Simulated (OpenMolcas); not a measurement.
# Ta⁴⁺ complex: multiconfigurational calculation

Ta⁴⁺ with 6 ligands (NH3; octahedron, 2.1 Å), with no charges around it. Computed at this level: state-averaged CASSCF, active space 1 electron in the shell 5d, basis ANO-RCC-VTZP on the metal and ANO-RCC-VDZP on the ligands, DKH2 scalar Hamiltonian, spin-orbit coupling by RASSI with atomic mean-field integrals (OpenMolcas).

Input:
```
&GATEWAY
Coord
25

Ta 0.0 0.0 0.0
N 2.100000 0.000000 0.000000
H 2.482099 0.945728 0.000000
H 2.482099 -0.472864 0.819024
H 2.482099 -0.472864 -0.819024
N 0.000000 2.100000 0.000000
H 0.000000 2.482099 0.945728
H 0.819024 2.482099 -0.472864
H -0.819024 2.482099 -0.472864
N -2.100000 0.000000 0.000000
H -2.482099 -0.945728 0.000000
H -2.482099 0.472864 -0.819024
H -2.482099 0.472864 0.819024
N 0.000000 -2.100000 0.000000
H 0.000000 -2.482099 -0.945728
H -0.819024 -2.482099 0.472864
H 0.819024 -2.482099 0.472864
N 0.000000 0.000000 2.100000
H 0.945728 0.000000 2.482099
H -0.472864 0.819024 2.482099
H -0.472864 -0.819024 2.482099
N 0.000000 0.000000 -2.100000
H -0.945728 0.000000 -2.482099
H 0.472864 -0.819024 -2.482099
H 0.472864 0.819024 -2.482099
Basis=Ta.ANO-RCC-VTZP,H.ANO-RCC-VDZP,N.ANO-RCC-VDZP
Group=XYZ
NoMove
AngMom=0.0 0.0 0.0
AMFI
RICD
&SEWARD
&RASSCF
FileOrb=start.orb
Symmetry=1
Spin=2
nActEl=1 0 0
Inactive=30 34
Ras2=5 0
CIRoot=5 5 1
SDav=5
CIMx=300
Iter=150 100
PrWF=0.3
OrbListing=Nothing
MaxOrb=0
LevShft=1.0
>>> COPY $Project.JobIph JOB001
&RASSI
NrOfJobIphs=1 5
1 2 3 4 5
IphNames
JOB001
EJob
SpinOrbit
DIPRint=1.0
SOCoupling=1000.0
Subsets=2
Property=9
'ANGMOM' 1 'ANGMOM' 2 'ANGMOM' 3 'MLTPL  1' 1 'MLTPL  1' 2 'MLTPL  1' 3
'AMFI' 1 'AMFI' 2 'AMFI' 3
SOProperty=3
'ANGMOM' 1 'ANGMOM' 2 'ANGMOM' 3
```

The file start.orb holds starting orbitals from an earlier step. A driver script formed the levels outside the program, from RASSI's spin-orbit matrix and the active-space energies, averaged over the components of each term or state.

Launched with:
```bash
OMP_NUM_THREADS=1 MOLCAS_MEM=2457 MOLCAS_PROJECT=a pymolcas a.inp > a.log  # once for each step of the input, in one work folder
```

Log (extracts):
```
--- SEWARD ---
Basis set label: TA.ANO-RCC...8S7P5D3F2G1H.

      Electronic valence basis set:
      ------------------
      Associated Effective Charge  73.000000 au
      Associated Actual Charge     73.000000 au
      Nuclear Model: Point charge

      Shell  nPrim  nBasis  Cartesian Spherical Contaminant
         s      24       8        X
         p      21       7        X
         d      15       5                 X
         f      11       3                 X
         g       4       2                 X
         h       2       1                 X
                  Relativistic Douglas-Kroll-Hess integrals:
                    - DKH order of Hamiltonian: 2
                    - DKH order of Properties : 0
                  Atomic mean-field integrals
--- RASSCF ---
Wave function specifications:
      -----------------------------

      Number of closed shell electrons         128
      Number of electrons in active shells       1
      Max number of holes in RAS1 space          0
      Max nr of electrons in RAS3 space          0
      Number of inactive orbitals               64
      Number of active orbitals                  5
      Number of secondary orbitals             209
      Spin quantum number                      0.5
      State symmetry                             1
Orbital specifications:
      -----------------------

      Symmetry species                           1   2
                                                ag  au
      Frozen orbitals                            0   0
      Inactive orbitals                         30  34
      Active orbitals                            5   0
      RAS1 orbitals                              0   0
      RAS2 orbitals                              5   0
      RAS3 orbitals                              0   0
      Secondary orbitals                       103 106
      Deleted orbitals                           0   0
      Number of basis functions                138 140
      Number of CSFs                             5
      Number of root(s) required                 5
      Iter CI   SX   CI       RASSCF       Energy    max ROT     max BLB   max BLB  Level Ln srch  Step   QN
          iter iter root      energy       change     param      element    value   shift minimum  type update
 Nr of preliminary CI iterations:   1
      Total energies have been shifted. Add               -15000.00 au
        1   1   18    0  -925.28715861    0.00E+00   1.26E-01*  29  33 1  3.34E-01*  0.60   0.00    SX    NO
        2   1   17    0  -925.72981736   -4.43E-01*  6.70E-02   29  33 1  1.92E-01*  0.73   0.00    SX    NO
        3   1   16    0  -925.80959099   -7.98E-02* -3.45E-02   29  33 1  1.02E-01*  0.76   0.00    SX    NO
        4   1   16    0  -925.82956959   -2.00E-02*  1.63E-02   13  38 2 -6.03E-02*  0.78   0.00    SX    NO
        5   1   15    0  -925.83577699   -6.21E-03* -1.56E-02   11  36 2  5.12E-02*  0.78   0.90    QN   YES
        6   1   15    0  -925.83952687   -3.75E-03* -7.06E-03   11  36 2  1.47E-02*  0.78   1.47    LS   YES
        7   1   14    0  -925.83995590   -4.29E-04* -3.65E-03   27  60 1  3.96E-03*  0.78   1.04    QN   YES
        8   1   13    0  -925.84002517   -6.93E-05* -1.84E-03   27  60 1  1.29E-03*  0.78   1.51    LS   YES
        9   1   11    0  -925.84003410   -8.92E-06*  6.83E-04   11  36 2  9.78E-04*  0.78   1.01    QN   YES
       10   1   11    0  -925.84003868   -4.59E-06*  2.88E-04   17  42 2  2.03E-04*  0.78   1.42    LS   YES
       11   1   11    0  -925.84003913   -4.45E-07* -3.43E-04   11  36 2 -2.19E-04*  0.78   1.00    QN   YES
       12   1   10    0  -925.84003959   -4.61E-07* -3.45E-04   11  36 2 -9.18E-05   0.78   2.01    LS   YES
       13   1    9    0  -925.84003975   -1.56E-07* -2.01E-04   15  66 1  9.65E-05   0.78   1.00    QN   YES
       14   1    9    0  -925.84003983   -8.69E-08* -2.37E-04   27  76 1  4.01E-05   0.78   2.18    LS   YES
       15   1    8    0  -925.84003987   -3.60E-08*  5.31E-05    8  67 2 -5.28E-05   0.78   1.00    QN   YES
       16   1    7    0  -925.84003988   -1.09E-08*  5.73E-05   15  66 1 -1.44E-05   0.78   1.69    QN   YES
       17   1    7    0  -925.84003988   -4.14E-09   2.52E-05    8  67 2  8.18E-06   0.78   1.24    QN   YES
      Convergence after 17 iterations
       18   1    7    0  -925.84003988   -6.68E-10   2.52E-05    7  66 2  4.76E-06   0.78   1.24    QN   YES
      Natural orbitals and occupation numbers for root  1
      sym 1:  -0.000000  -0.000000   0.000000   1.000000   0.000000
      Natural orbitals and occupation numbers for root  2
      sym 1:   1.000000   0.000000   0.000000   0.000000   0.000000
      Natural orbitals and occupation numbers for root  3
      sym 1:   0.000000   1.000000   0.000000   0.000000  -0.000000
::    RASSCF root number  1 Total energy: -15925.93609738
::    RASSCF root number  2 Total energy: -15925.93307988
::    RASSCF root number  3 Total energy: -15925.93307988
::    RASSCF root number  4 Total energy: -15925.69897114
::    RASSCF root number  5 Total energy: -15925.69897114
--- RASSI ---
SPIN-FREE ENERGIES:
  (Shifted by EMIN (a.u.) =     -15925.9360973779)

 SF State       Relative EMIN(au)   Rel lowest level(eV)    D:o, cm**(-1)

     1             0.0000000000        0.0000000000              0.0000
     2             0.0030175005        0.0821103717            662.2648
     3             0.0030175005        0.0821103717            662.2648
     4             0.2371262351        6.4525335725          52043.1930
     5             0.2371262351        6.4525335725          52043.1930
     Dipole printing threshold changed to   1.00000000E+00
Eigenvalues of complex Hamiltonian:
   -----------------------------------
  (Shifted by EMIN (a.u.) =     -15925.9360973779)

 SO State       Relative EMIN(au)   Rel lowest level(eV)    D:o, cm**(-1)

     1            -0.0045215305        0.0000000000              0.0000
     2            -0.0045215305        0.0000000000              0.0000
     3            -0.0024148668        0.0573252393            462.3592
     4            -0.0024148668        0.0573252393            462.3592
     5             0.0115940153        0.4385263416           3536.9535
     6             0.0115940153        0.4385263416           3536.9535
     7             0.2377636199        6.5929148096          53175.4441
     8             0.2377636199        6.5929148096          53175.4441
     9             0.2378662333        6.5957070617          53197.9651
    10             0.2378662333        6.5957070617          53197.9651
Weights of the five most important spin-orbit-free states for each spin-orbit state.

 SO State  Total energy (au)           Spin-free states, spin, and weights
 -------------------------------------------------------------------------------------------------------
    1        -0.004522       1 0.5  0.7456    3 0.5  0.1258    2 0.5  0.1258    4 0.5  0.0014    5 0.5  0.0014
    2        -0.004522       1 0.5  0.7456    2 0.5  0.1258    3 0.5  0.1258    4 0.5  0.0014    5 0.5  0.0014
    3        -0.002415       3 0.5  0.4986    2 0.5  0.4986    5 0.5  0.0014    4 0.5  0.0014    1 0.5  0.0000
    4        -0.002415       3 0.5  0.4986    2 0.5  0.4986    5 0.5  0.0014    4 0.5  0.0014    1 0.5  0.0000
    5         0.011594       2 0.5  0.3737    3 0.5  0.3737    1 0.5  0.2526    4 0.5  0.0000    5 0.5  0.0000
    6         0.011594       2 0.5  0.3737    3 0.5  0.3737    1 0.5  0.2526    4 0.5  0.0000    5 0.5  0.0000
    7         0.237764       5 0.5  0.4986    4 0.5  0.4986    1 0.5  0.0019    3 0.5  0.0005    2 0.5  0.0005
    8         0.237764       5 0.5  0.4986    4 0.5  0.4986    1 0.5  0.0019    3 0.5  0.0005    2 0.5  0.0005
    9         0.237866       4 0.5  0.4986    5 0.5  0.4986    2 0.5  0.0014    3 0.5  0.0014    1 0.5  0.0000
   10         0.237866       4 0.5  0.4986    5 0.5  0.4986    2 0.5  0.0014    3 0.5  0.0014    1 0.5  0.0000
 -------------------------------------------------------------------------------------------------------
```

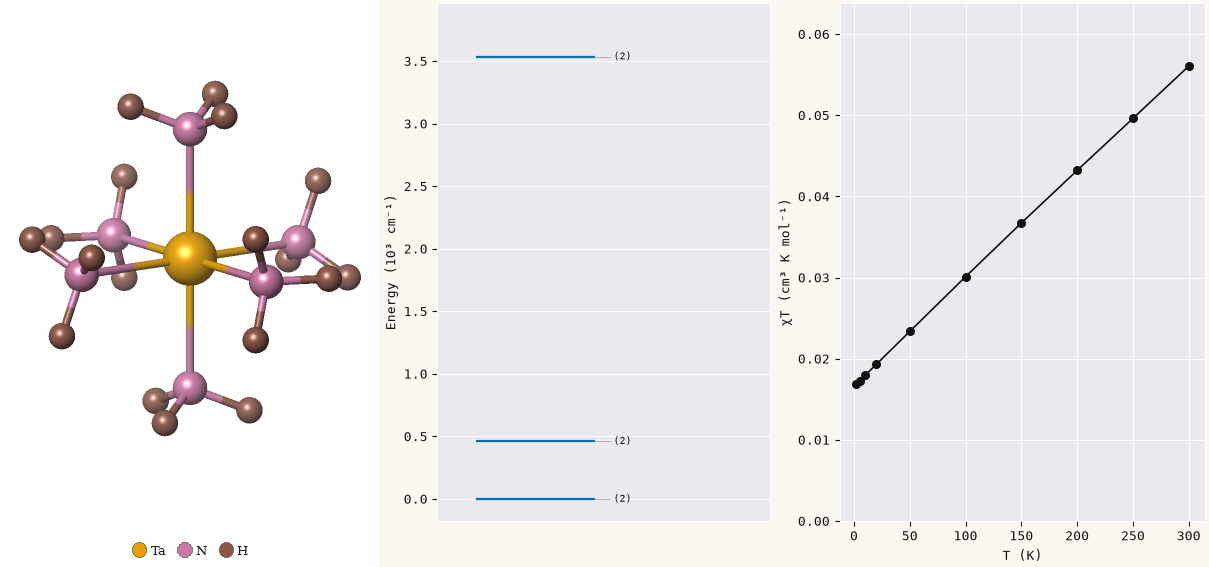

Ta⁴⁺ (5d) with 6 ligands, NH₃, at 2.1 Å (arrangement: octahedron, Ci), and its levels and susceptibility. Labels give the representation in O, Td, D4 or D3 as the site allows (double group for half-integer spin) where it could be assigned and, in brackets, the degeneracy; spin-free states, where drawn, share the zero of the spin-orbit levels. Powder susceptibility by Van Vleck's formula. The ground level is a Kramers doublet, 100 % from states of spin multiplicity 2. Its principal g values are 0.29, 0.29 and 0.60. The next level lies at 462 cm⁻¹. χT is 0.0169 cm³ K mol⁻¹ at 2 K and 0.0561 at 300 K, an effective moment of 0.67 μB. The active orbitals hold 69 to 86 % metal character (Löwdin), and the Mulliken charge of the metal is +2.74.

Results in brief:

- outcome: converged
- energy of the lowest spin-free term: −15925.93610 hartree
- energy of the lowest spin-orbit level: −15925.94062 hartree
- largest spread among components of a term: 0.0 cm⁻¹
- hardware: 1 thread of Intel Xeon (Emerald Rapids), 128 GiB of memory available, shared host
- wall time: 72 s
- peak memory: 0.65 GiB

Remarks:

Limits: covalent bonds, ligand orbitals missing from the active space; distances are set from ionic radii, not optimised.
